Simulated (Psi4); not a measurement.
Run report: GeH2Br2, single-point calculation

System: GeH2Br2, SMILES [Br][GeH2][Br].
Method: MP2/def2-TZVP, RHF (Psi4 1.11).

The geometry comes from this level: PBE0-D4/def2-TZVP.

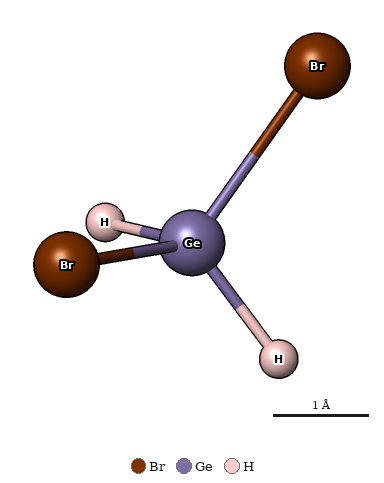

The structure (ball-and-stick view, seen at an oblique angle). Sticks mark near contacts.

Results in brief:

- outcome: converged
- total energy: −7222.250287 hartree
- SCF energy: −7221.455447 hartree
- MP2 energy: −7222.250287 hartree
- correlation energy: −0.794840 hartree
- basis functions: 156
- HOMO of the SCF reference: −11.40 eV
- LUMO of the SCF reference: 2.29 eV
- hardware: 1 thread of AMD EPYC (Zen 5), 16 GiB of memory available, shared host
- wall time: 5.4 s
- peak memory: 0.44 GiB

Input file (run.py):
```python
import psi4

psi4.set_memory('1600 MB')
psi4.set_num_threads(1)
psi4.set_output_file('psi4.out', False)

mol = psi4.geometry("""
0 1
Br    -0.832900     0.417500     1.958700
Ge    -0.101300     0.007800    -0.177700
Br     2.082000    -0.695700    -0.102900
H     -0.151400     1.321900    -0.958200
H     -0.946600    -1.125100    -0.761200
units angstrom
symmetry c1
""")

psi4.set_options({
    'basis': 'def2-TZVP',
    'scf_type': 'df',
    'num_frozen_docc': 27,
    'basis_guess': True,
})

result = psi4.energy('mp2')
print('E =', round(result, 9))
```

Command:
```bash
python run.py
```

Log:
```
Psi4 1.11 release

  //>>>>>>>>>>>>>>>>>>>>>>>>>>>>>>>>>>>//
  //    Guess SCF, def2-sv_p_ Basis    //
  //<<<<<<<<<<<<<<<<<<<<<<<<<<<<<<<<<<<//

   => Loading Basis Set <=

    Name: DEF2-SV_P_
    Role: ORBITAL
    Keyword: BASIS

         ---------------------------------------------------------
                           SCF Castup computation
         ---------------------------------------------------------
                                   SCF
                              RHF Reference
                        1 Threads,   1525 MiB Core
         ---------------------------------------------------------

  ==> Geometry <==

    Molecular point group: c1
    Full point group: C1

    Geometry (in Angstrom), charge = 0, multiplicity = 1:

       Center              X                  Y                   Z               Mass
    ------------   -----------------  -----------------  -----------------  -----------------
         BR          -1.217811408432     0.508101184879     1.395813267472    78.918337600000
         GE          -0.486211408432     0.098401184879    -0.740586732528    73.921177761000
         BR           1.697088591568    -0.605098815121    -0.665786732528    78.918337600000
         H           -0.536311408432     1.412501184879    -1.521086732528     1.007825032230
         H           -1.331511408432    -1.034498815121    -1.324086732528     1.007825032230

  Running in c1 symmetry.

  Rotational constants: A =      0.17121  B =      0.03036  C =      0.02606 [cm^-1]
  Rotational constants: A =   5132.64570  B =    910.20991  C =    781.12814 [MHz]
  Nuclear repulsion =  735.847224160171777

  Charge       = 0
  Multiplicity = 1
  Electrons    = 104
  Nalpha       = 52
  Nbeta        = 52

  ==> Algorithm <==

  SCF Algorithm Type is DF.
  DIIS enabled.
  MOM disabled.
  Fractional occupation disabled.
  Guess Type is SAD.
  Energy threshold   = 1.00e-08
  Density threshold  = 1.00e-08
  Integral threshold = 1.00e-12

  ==> Primary Basis <==

  Basis Set: DEF2-SV_P_
    Blend: DEF2-SV_P_
    Number of shells: 40
    Number of basis functions: 100
    Number of Cartesian functions: 109
    Spherical Harmonics?: true
    Max angular momentum: 2

   => Loading Basis Set <=

    Name: (DEF2-SV_P_ AUX)
    Role: JKFIT
    Keyword: DF_BASIS_SCF

  ==> Integral Setup <==

  DFHelper Memory: AOs need 0.064 GiB; user supplied 1.118 GiB.
  SCF_SUBTYPE=INCORE selected. In-core MEM_DF algorithm will be used.
  Using in-core AOs.

  ==> MemDFJK: Density-Fitted J/K Matrices <==

    J tasked:                   Yes
    K tasked:                   Yes
    wK tasked:                   No
    Memory [MiB]:              1144
    Algorithm:                 Core
    Schwarz Cutoff:           1E-12
    Mask sparsity (%):      10.0400
    Fitting Condition:        1E-10

   => Auxiliary Basis Set <=

  Basis Set: (DEF2-SV_P_ AUX)
    Blend: DEF2-UNIVERSAL-JKFIT
    Number of shells: 192
    Number of basis functions: 834
    Number of Cartesian functions: 1153
    Spherical Harmonics?: true
    Max angular momentum: 5

  Minimum eigenvalue in the overlap matrix is 9.5998079095E-03.
  Reciprocal condition number of the overlap matrix is 2.5308652746E-03.
    Using symmetric orthogonalization.

  ==> Pre-Iterations <==

  SCF Guess: Superposition of Atomic Densities via on-the-fly atomic UHF (no occupation information).

   -------------------------
    Irrep   Nso     Nmo
   -------------------------
     A        100     100
   -------------------------
    Total     100     100
   -------------------------

  ==> Iterations <==

                           Total Energy        Delta E     RMS |[F,P]|

   @DF-RHF iter SAD: -7213.09720037286570   -7.21310e+03   0.00000e+00
   @DF-RHF iter   1: -7219.34505669709597   -6.24786e+00   2.45297e-02 DIIS/ADIIS
   @DF-RHF iter   2: -7220.11122582476037   -7.66169e-01   1.66646e-02 DIIS/ADIIS
   @DF-RHF iter   3: -7220.54454140346479   -4.33316e-01   1.62037e-03 DIIS/ADIIS
   @DF-RHF iter   4: -7220.55030875485045   -5.76735e-03   3.14254e-04 DIIS/ADIIS
   @DF-RHF iter   5: -7220.55078741150919   -4.78657e-04   5.06561e-05 DIIS
   @DF-RHF iter   6: -7220.55082094322370   -3.35317e-05   1.34647e-05 DIIS
   @DF-RHF iter   7: -7220.55082306673557   -2.12351e-06   3.95496e-06 DIIS
   @DF-RHF iter   8: -7220.55082336241048   -2.95675e-07   8.73632e-07 DIIS
   @DF-RHF iter   9: -7220.55082337748263   -1.50721e-08   1.78860e-07 DIIS
   @DF-RHF iter  10: -7220.55082337789281   -4.10182e-10   3.63827e-08 DIIS
   @DF-RHF iter  11: -7220.55082337790645   -1.36424e-11   9.09185e-09 DIIS
  Energy and wave function converged.

  ==> Post-Iterations <==

    Orbital Energies [Eh]
    ---------------------

    Doubly Occupied:

       1A   -489.976375     2A   -489.976359     3A   -405.275012
       4A    -65.145103     5A    -65.145098     6A    -58.516823
       7A    -58.516819     8A    -58.515728     9A    -58.515718
      10A    -58.515690    11A    -58.515679    12A    -52.201940
      13A    -46.303538    14A    -46.303046    15A    -46.302146
      16A     -9.836496    17A     -9.836491    18A     -7.451726
      19A     -7.451721    20A     -7.445027    21A     -7.445023
      22A     -7.444855    23A     -7.444851    24A     -7.260602
      25A     -5.240115    26A     -5.238557    27A     -5.236044
      28A     -3.193616    29A     -3.193603    30A     -3.190867
      31A     -3.190861    32A     -3.190671    33A     -3.190664
      34A     -3.183664    35A     -3.183663    36A     -3.183659
      37A     -3.183658    38A     -1.714841    39A     -1.714376
      40A     -1.710466    41A     -1.708512    42A     -1.707329
      43A     -1.031487    44A     -1.003762    45A     -0.730133
      46A     -0.542247    47A     -0.510533    48A     -0.496913
      49A     -0.432795    50A     -0.430324    51A     -0.419610
      52A     -0.416339

    Virtual:

      53A      0.099491    54A      0.116354    55A      0.155639
      56A      0.184433    57A      0.282831    58A      0.398684
      59A      0.400918    60A      0.409352    61A      0.448279
      62A      0.449973    63A      0.550604    64A      0.602960
      65A      0.605414    66A      0.646401    67A      0.647295
      68A      0.716630    69A      0.723905    70A      0.727945
      71A      0.728953    72A      0.743940    73A      0.790281
      74A      0.804604    75A      0.806656    76A      0.813136
      77A      0.924587    78A      0.933701    79A      0.981417
      80A      1.002843    81A      1.031157    82A      1.068168
      83A      1.092909    84A      1.286857    85A      1.320395
      86A      2.733718    87A      2.770035    88A      2.826923
      89A      2.865517    90A      2.890213    91A      3.894220
      92A      3.899210    93A      3.900570    94A      3.902714
      95A      3.910128    96A      3.951904    97A      3.969779
      98A      4.025247    99A      4.115795   100A      4.133524

    Final Occupation by Irrep:
              A
    DOCC [    52 ]
    NA   [    52 ]
    NB   [    52 ]

  @DF-RHF Final Energy: -7220.55082337790645

   => Energetics <=

    Nuclear Repulsion Energy =            735.8472241601717769
    One-Electron Energy =              -11529.7737471987002209
    Two-Electron Energy =                3573.3756996606221037
    Total Energy =                      -7220.5508233779055445

Computation Completed

  //>>>>>>>>>>>>>>>>>>>>>>>>>>>>>>>>>>>//
  //                SCF                //
  //<<<<<<<<<<<<<<<<<<<<<<<<<<<<<<<<<<<//

   => Loading Basis Set <=

    Name: DEF2-TZVP
    Role: ORBITAL
    Keyword: BASIS

         ---------------------------------------------------------
                                   SCF
                              RHF Reference
                        1 Threads,   1525 MiB Core
         ---------------------------------------------------------

  ==> Geometry <==

    Molecular point group: c1
    Full point group: C1

    Geometry (in Angstrom), charge = 0, multiplicity = 1:

       Center              X                  Y                   Z               Mass
    ------------   -----------------  -----------------  -----------------  -----------------
         BR          -1.217811408432     0.508101184879     1.395813267472    78.918337600000
         GE          -0.486211408432     0.098401184879    -0.740586732528    73.921177761000
         BR           1.697088591568    -0.605098815121    -0.665786732528    78.918337600000
         H           -0.536311408432     1.412501184879    -1.521086732528     1.007825032230
         H           -1.331511408432    -1.034498815121    -1.324086732528     1.007825032230

  Running in c1 symmetry.

  Rotational constants: A =      0.17121  B =      0.03036  C =      0.02606 [cm^-1]
  Rotational constants: A =   5132.64570  B =    910.20991  C =    781.12814 [MHz]
  Nuclear repulsion =  735.847224160171777

  Charge       = 0
  Multiplicity = 1
  Electrons    = 104
  Nalpha       = 52
  Nbeta        = 52

  ==> Algorithm <==

  SCF Algorithm Type is DF.
  DIIS enabled.
  MOM disabled.
  Fractional occupation disabled.
  Guess Type is SAD.
  Energy threshold   = 1.00e-08
  Density threshold  = 1.00e-08
  Integral threshold = 1.00e-12

  ==> Primary Basis <==

  Basis Set: DEF2-TZVP
    Blend: DEF2-TZVP
    Number of shells: 56
    Number of basis functions: 156
    Number of Cartesian functions: 177
    Spherical Harmonics?: true
    Max angular momentum: 3

   => Loading Basis Set <=

    Name: (DEF2-TZVP AUX)
    Role: JKFIT
    Keyword: DF_BASIS_SCF

  Computing basis projection from DEF2-SV_P_ to DEF2-TZVP

  ==> Integral Setup <==

  DFHelper Memory: AOs need 0.154 GiB; user supplied 1.118 GiB.
  SCF_SUBTYPE=INCORE selected. In-core MEM_DF algorithm will be used.
  Using in-core AOs.

  ==> MemDFJK: Density-Fitted J/K Matrices <==

    J tasked:                   Yes
    K tasked:                   Yes
    wK tasked:                   No
    Memory [MiB]:              1144
    Algorithm:                 Core
    Schwarz Cutoff:           1E-12
    Mask sparsity (%):       5.4076
    Fitting Condition:        1E-10

   => Auxiliary Basis Set <=

  Basis Set: (DEF2-TZVP AUX)
    Blend: DEF2-UNIVERSAL-JKFIT
    Number of shells: 192
    Number of basis functions: 834
    Number of Cartesian functions: 1153
    Spherical Harmonics?: true
    Max angular momentum: 5

  Minimum eigenvalue in the overlap matrix is 6.3341652753E-03.
  Reciprocal condition number of the overlap matrix is 1.3433877867E-03.
    Using symmetric orthogonalization.

  ==> Pre-Iterations <==

  SCF Guess: Orbitals guess was supplied from a previous computation.

   -------------------------
    Irrep   Nso     Nmo
   -------------------------
     A        156     156
   -------------------------
    Total     156     156
   -------------------------

  ==> Iterations <==

                           Total Energy        Delta E     RMS |[F,P]|

   @DF-RHF iter   0: -7221.40826750834731   -7.22141e+03   1.57525e-02
   @DF-RHF iter   1: -7221.45486396907199   -4.65965e-02   2.92956e-04 DIIS/ADIIS
   @DF-RHF iter   2: -7221.45536428468040   -5.00316e-04   1.37524e-04 DIIS/ADIIS
   @DF-RHF iter   3: -7221.45544059226813   -7.63076e-05   3.12336e-05 DIIS
   @DF-RHF iter   4: -7221.45544640584467   -5.81358e-06   7.05014e-06 DIIS
   @DF-RHF iter   5: -7221.45544680001603   -3.94171e-07   1.53158e-06 DIIS
   @DF-RHF iter   6: -7221.45544686051016   -6.04941e-08   2.74904e-07 DIIS
   @DF-RHF iter   7: -7221.45544686283120   -2.32103e-09   8.62000e-08 DIIS
   @DF-RHF iter   8: -7221.45544686300764   -1.76442e-10   2.49851e-08 DIIS
   @DF-RHF iter   9: -7221.45544686300855   -9.09495e-13   7.73902e-09 DIIS
  Energy and wave function converged.

  ==> Post-Iterations <==

    Orbital Energies [Eh]
    ---------------------

    Doubly Occupied:

       1A   -490.024053     2A   -490.024048     3A   -405.307923
       4A    -65.166852     5A    -65.166848     6A    -58.521747
       7A    -58.521743     8A    -58.520832     9A    -58.520828
      10A    -58.520797    11A    -58.520793    12A    -52.213535
      13A    -46.301939    14A    -46.301417    15A    -46.300469
      16A     -9.840293    17A     -9.840289    18A     -7.451105
      19A     -7.451101    20A     -7.446399    21A     -7.446395
      22A     -7.446251    23A     -7.446247    24A     -7.257732
      25A     -5.234842    26A     -5.233500    27A     -5.231212
      28A     -3.192995    29A     -3.192988    30A     -3.190710
      31A     -3.190701    32A     -3.190534    33A     -3.190529
      34A     -3.184810    35A     -3.184808    36A     -3.184804
      37A     -3.184802    38A     -1.710398    39A     -1.709939
      40A     -1.706060    41A     -1.704273    42A     -1.703059
      43A     -1.032623    44A     -1.005534    45A     -0.730160
      46A     -0.541278    47A     -0.510075    48A     -0.496850
      49A     -0.434820    50A     -0.432572    51A     -0.421688
      52A     -0.418884

    Virtual:

      53A      0.083986    54A      0.108652    55A      0.131167
      56A      0.168026    57A      0.259091    58A      0.274230
      59A      0.281346    60A      0.282605    61A      0.288028
      62A      0.315719    63A      0.327137    64A      0.363346
      65A      0.367331    66A      0.380543    67A      0.380997
      68A      0.396934    69A      0.409158    70A      0.424503
      71A      0.447889    72A      0.481586    73A      0.555126
      74A      0.564368    75A      0.575878    76A      0.605475
      77A      0.620680    78A      0.639937    79A      0.670073
      80A      0.699638    81A      0.701062    82A      0.739670
      83A      0.779313    84A      1.028063    85A      1.038996
      86A      1.070327    87A      1.131874    88A      1.140854
      89A      1.156050    90A      1.168199    91A      1.210408
      92A      1.257167    93A      1.294070    94A      1.329175
      95A      1.336862    96A      1.357947    97A      1.396471
      98A      1.599066    99A      1.599626   100A      1.602897
     101A      1.618614   102A      1.650041   103A      1.666158
     104A      1.679109   105A      1.692588   106A      1.757258
     107A      1.785144   108A      1.787141   109A      1.809190
     110A      1.810605   111A      1.812776   112A      1.813483
     113A      1.820620   114A      1.867966   115A      1.883161
     116A      1.887006   117A      1.901454   118A      1.910731
     119A      1.923378   120A      1.963072   121A      1.984260
     122A      2.060370   123A      2.062153   124A      2.133417
     125A      2.140775   126A      2.169914   127A      2.206525
     128A      2.207152   129A      2.249432   130A      2.275768
     131A      2.400857   132A      2.640125   133A      2.706876
     134A      2.772014   135A      2.914815   136A      3.013932
     137A      3.034823   138A      3.100195   139A      3.197556
     140A      3.251810   141A      4.422985   142A      4.434266
     143A      4.446161   144A      4.451954   145A      4.452213
     146A      4.455691   147A      4.531247   148A      4.547998
     149A      4.570088   150A      4.575444   151A      4.787198
     152A      5.068285   153A      5.189950   154A      6.020314
     155A      8.063511   156A      8.119599

    Final Occupation by Irrep:
              A
    DOCC [    52 ]
    NA   [    52 ]
    NB   [    52 ]

  @DF-RHF Final Energy: -7221.45544686300855

   => Energetics <=

    Nuclear Repulsion Energy =            735.8472241601717769
    One-Electron Energy =              -11531.1951787457583123
    Two-Electron Energy =                3573.8925077225776477
    Total Energy =                      -7221.4554468630085466

Computation Completed

Properties will be evaluated at   0.000000,   0.000000,   0.000000 [a0]

Properties computed using the SCF density matrix

 Multipole Moments:

 ------------------------------------------------------------------------------------
     Multipole            Electronic (a.u.)      Nuclear  (a.u.)        Total (a.u.)
 ------------------------------------------------------------------------------------

 L = 1.  Multiply by 2.5417464519 to convert [e a0] to [Debye]
 Dipole X            :          0.8169205           -1.2318869           -0.4149664
 Dipole Y            :         -0.1653120            0.2492988            0.0839868
 Dipole Z            :          1.2445637           -1.8765362           -0.6319725
 Magnitude           :                                                    0.7606840

 ------------------------------------------------------------------------------------

	total time  =          4 seconds =       0.07 minutes

  //>>>>>>>>>>>>>>>>>>>>>>>>>>>>>>>>>>>//
  //               DFMP2               //
  //<<<<<<<<<<<<<<<<<<<<<<<<<<<<<<<<<<<//

   => Loading Basis Set <=

    Name: (DEF2-TZVP AUX)
    Role: RIFIT
    Keyword: DF_BASIS_MP2

	 --------------------------------------------------------
	                          DF-MP2
	      2nd-Order Density-Fitted Moller-Plesset Theory
	              RMP2 Wavefunction,   1 Threads

	 --------------------------------------------------------

   => Auxiliary Basis Set <=

  Basis Set: (DEF2-TZVP AUX)
    Blend: DEF2-TZVP-RI
    Number of shells: 125
    Number of basis functions: 507
    Number of Cartesian functions: 680
    Spherical Harmonics?: true
    Max angular momentum: 5

	 --------------------------------------------------------
	                 NBF =   156, NAUX =   507
	 --------------------------------------------------------
	   CLASS    FOCC     OCC    AOCC    AVIR     VIR    FVIR
	   PAIRS      27      52      25     104     104       0
	 --------------------------------------------------------

	-----------------------------------------------------------
	 ==================> DF-MP2 Energies <====================
	-----------------------------------------------------------
	 Reference Energy          =   -7221.4554468630085466 [Eh]
	 Singles Energy            =      -0.0000000000000000 [Eh]
	 Same-Spin Energy          =      -0.2413544489684036 [Eh]
	 Opposite-Spin Energy      =      -0.5534854005519776 [Eh]
	 Correlation Energy        =      -0.7948398495203812 [Eh]
	 Total Energy              =   -7222.2502867125285775 [Eh]
	-----------------------------------------------------------
	 ================> DF-SCS-MP2 Energies <==================
	-----------------------------------------------------------
	 SCS Same-Spin Scale       =       0.3333333333333333 [-]
	 SCS Opposite-Spin Scale   =       1.2000000000000000 [-]
	 SCS Same-Spin Energy      =      -0.0804514829894679 [Eh]
	 SCS Opposite-Spin Energy  =      -0.6641824806623731 [Eh]
	 SCS Correlation Energy    =      -0.7446339636518410 [Eh]
	 SCS Total Energy          =   -7222.2000808266602689 [Eh]
	-----------------------------------------------------------

	total time  =          0 seconds =       0.00 minutes
```

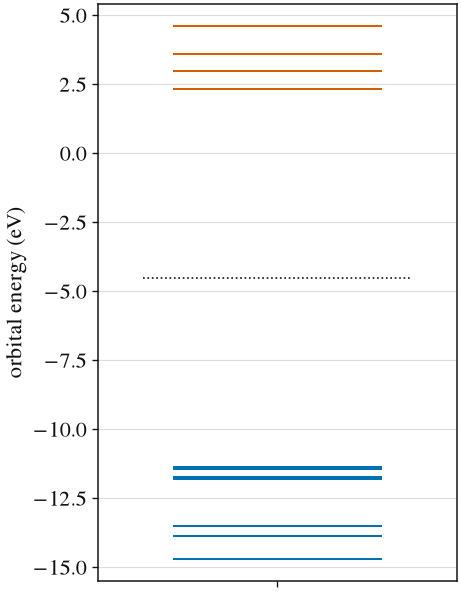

Orbital energies near the frontier (SCF reference); the dotted line parts filled from empty levels, and levels within 0.02 eV of each other stand side by side. Highest filled −11.40 eV, lowest empty 2.29 eV, 13.69 eV apart.
